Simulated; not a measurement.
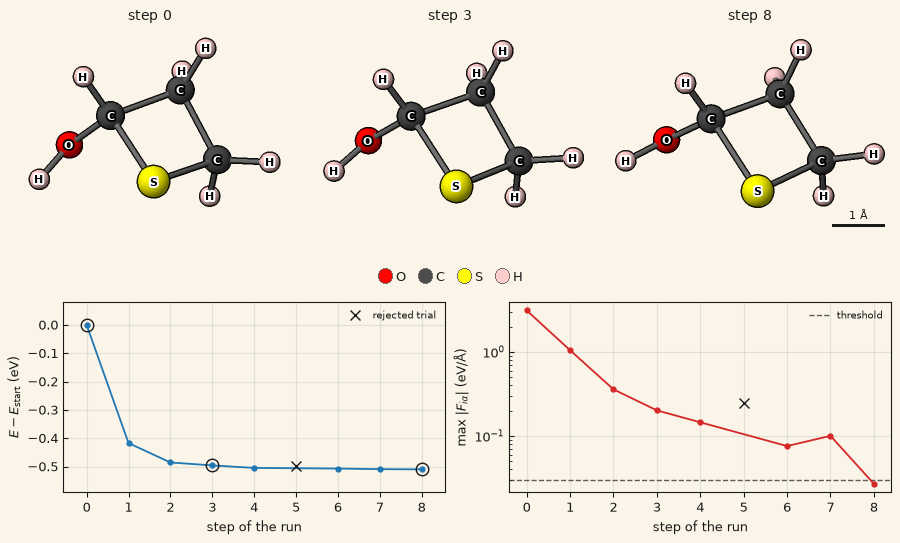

Frames of a relaxation of C$_{3}$H$_{6}$OS (coarse preliminary run), marked on the history of the run. A ball-and-stick model, seen face on.

The start comes from a force field.

Computed with RKS PBE-D4/def2-SVP.

Input file:
```yaml
crystal:
  periodic: [false, false, false]
  atoms:
    - {symbol: O, position_ang: [-1.663500, 0.505300, -0.589400]}
    - {symbol: C, position_ang: [-0.327100, 0.827100, -0.383600]}
    - {symbol: C, position_ang: [0.616400, -0.355900, -0.592100]}
    - {symbol: C, position_ang: [0.522600, -0.845500, 0.867800]}
    - {symbol: S, position_ang: [0.065500, 0.840500, 1.375700]}
    - {symbol: H, position_ang: [-2.159600, 1.174800, 0.010600]}
    - {symbol: H, position_ang: [-0.000300, 1.736700, -0.918400]}
    - {symbol: H, position_ang: [1.717300, -0.031500, -0.811600]}
    - {symbol: H, position_ang: [0.354200, -1.060900, -1.305200]}
    - {symbol: H, position_ang: [1.340400, -1.298300, 1.350300]}
    - {symbol: H, position_ang: [-0.400300, -1.549300, 1.016300]}
basis:
  gaussian: {orbitals: def2-SVP}
hamiltonian: {xc: pbe, dispersion: d4}
relax: {f_tol: 0.03, max_steps: 200}
```

Run as
```bash
dft run in.yaml --threads 4 --pin off --events-out ev --progress --plain --max-ram 10444MiB
```

Question: What happens along the run?

Answer: The atom that moves furthest after the best rigid fit is H6 (0.46 Å). By element the largest moves are H 0.46 Å, S 0.20 Å, O 0.11 Å, C 0.08 Å. Near-neighbour distances that change, for instance: C2–S5 1.803 → 1.895 Å, C3–H9 1.036 → 1.110 Å, C3–H8 1.169 → 1.107 Å, C4–H10 1.052 → 1.107 Å. Among the angles between lasting bonds that change: C2–C3–H9 117.7° → 112.4°, C3–C4–H10 121.6° → 116.3°, C2–O1–H6 103.1° → 108.2°. Among other motions, torsion angles change about O1–C2 by about 20°. The energy falls by 0.510 eV in 7 accepted moves (8 points after the start). The largest force component goes from 3.1 to 0.027 eV/Å. The line search rejected the trial step at point 5 of the run, counted from 0. Cost: 11 s on 4 threads of Arm Neoverse V1, with other jobs on the host. From step 0 to 3: H6 moves most (0.22 Å), energy −0.496 eV. From step 3 to 8: H6 moves most (0.26 Å), energy −0.014 eV.

```tsv
step	E − E(0), eV	largest force component, eV/Å	note
0	0.0000	3.1077	
1	-0.4172	1.0456	
2	-0.4857	0.3581	
3	-0.4961	0.2015	
4	-0.5049	0.1455	
5	-0.4997	0.2500	rejected
6	-0.5072	0.0759	
7	-0.5093	0.1004	
8	-0.5100	0.0270
```
